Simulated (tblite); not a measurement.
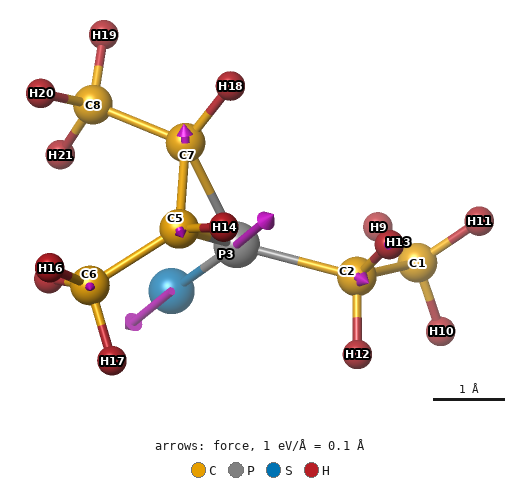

Starting geometry of C6H13PS with the computed forces as purple arrows. Style: ball-and-stick. Shown at a tilt.

All numbers below come from GFN2-xTB geometry optimisation, gas phase in tblite. 

Q: What follows when this structure is relaxed?

A: It isn't relaxed: the largest force vector, on the S atom, is 13.26 eV/Å. The final displacements have little in common with the starting forces (cosine between the two patterns 0.11). The atom that moves furthest after the best rigid fit is an H atom (1.20 Å). Largest moves by element: H 1.20 Å, S 0.59 Å, C 0.34 Å, P 0.34 Å. Near-neighbour distances that change, for instance: P–S 1.729 → 1.942 Å, C–P 1.778 → 1.850 Å, C–C 1.501 → 1.555 Å, C–P 1.792 → 1.835 Å. Among the angles between lasting bonds that change: C–P–C 122.9° → 110.0°, S–P–C 114.4° → 123.0°, P–C–C 111.7° → 118.8°. Groups turn about C–C by about 60°, C–C by about 25°. The energy falls by 42.1 kcal/mol in 152 geometry steps.
